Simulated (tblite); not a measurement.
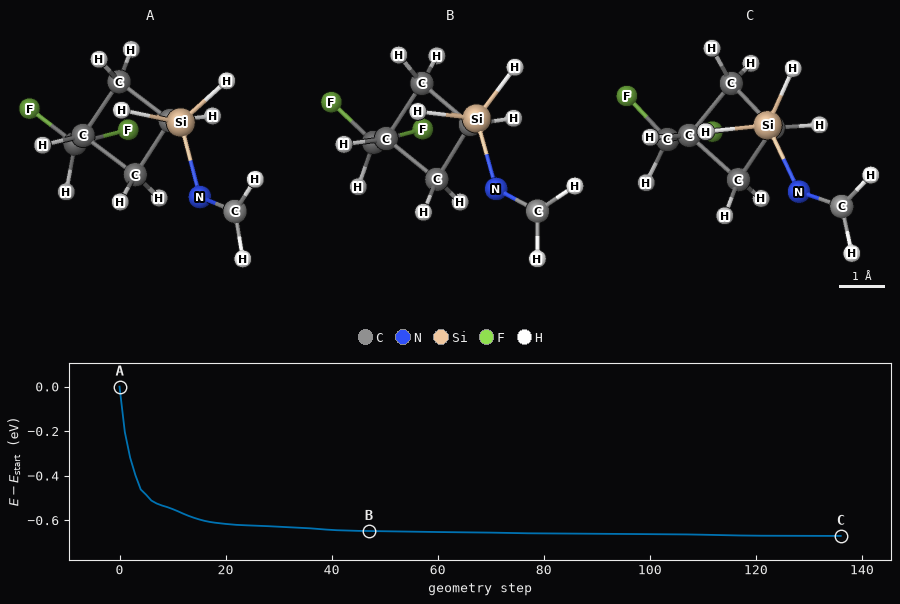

Frames of a relaxation of C6H11F2NSi, marked on the history of the run. Style: ball-and-stick. Shown from a free direction.

Theory: GFN2-xTB geometry optimisation, gas phase (tblite). 

### What happens along the run?

After 136 geometry steps the energy has fallen by 0.670 eV. The largest move after the best rigid fit is that of an H atom, 0.83 Å. By element the largest moves are H 0.83 Å, F 0.40 Å, Si 0.34 Å, N 0.30 Å, C 0.29 Å. Some distances before and after: C–N 1.297 → 1.247 Å, N–Si 1.768 → 1.720 Å, C–F 1.392 → 1.356 Å, C–C 1.503 → 1.536 Å. Among the angles between lasting bonds that change: C–N–Si 123.2° → 135.4°, C–C–H 108.3° → 116.9°, N–Si–H 111.5° → 119.8°. Among other motions, torsion angles change about N–Si by about 25°, C–Si by about 20°. From step 0 to 47: an H atom moves most (0.54 Å), energy −0.648 eV. From step 47 to 136: an H atom moves most (0.52 Å), energy −0.022 eV.

Time and hardware: the GFN2-xTB geometry optimisation behind this (21 atoms in its input) took 1.3 s of wall time on one thread of Arm Neoverse V1, with a peak memory of 0.18 GiB. The host was shared, so the time is rough.
